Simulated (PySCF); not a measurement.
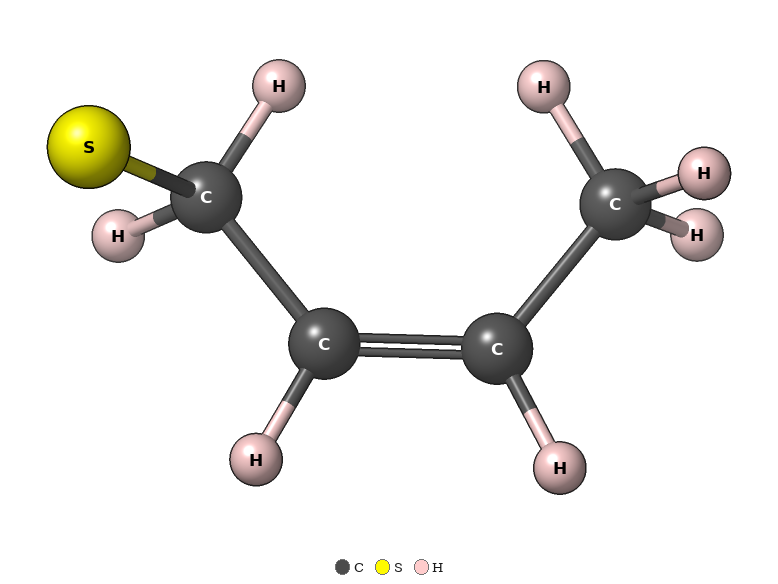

State: charge −1, singlet. Computed geometry: PBE0-D3(BJ)/def2-SVP optimisation. No frequency run is at hand to confirm it as a minimum. Method: CAM-B3LYP/def2-SVPD, gas phase (PySCF 2.14.0).

What does the calculation give?

The species is C₄H₇S⁻ (`C/C=C\C[S-]`).
- HOMO energy (Kohn–Sham orbital): −1.38 eV
- mean static polarisability: 95.0 bohr³

The TDDFT CAM-B3LYP/def2-SVPD run behind this (12 atoms in its input) needed 65 s of wall time on one thread (processor not recorded).
